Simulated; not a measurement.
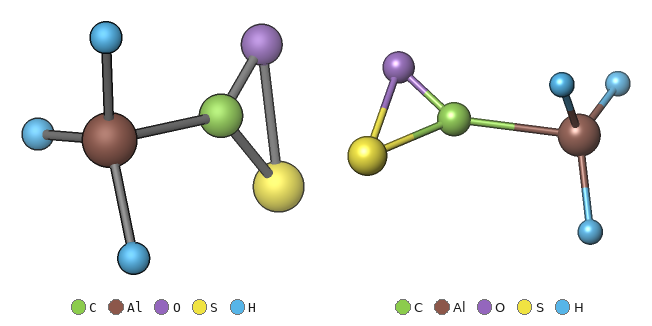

Two views of one molecule.

The geometry was computed by an optimisation with PBE-D4/def2-SVP. No frequency run is at hand to confirm it as a minimum.

Which formula does it have?

CH3AlOS, 7 atoms: 1 carbon, 3 hydrogen, 1 aluminium, 1 oxygen and 1 sulfur.

How many sets of symmetry-equivalent atoms are there?

7: 1 C, 1 Al, 1 O, 1 S, 1 H, 1 H, 1 H.

Count the bonded pairs by element.

3 Al–H, 1 C–Al, 1 C–S, 1 O–S, 1 C–O. Sticks follow a distance rule.

Time and hardware: the run behind this (7 atoms in its input) took 31 s on 2 threads of Arm Neoverse V2. The host was shared, and the program was a development build.
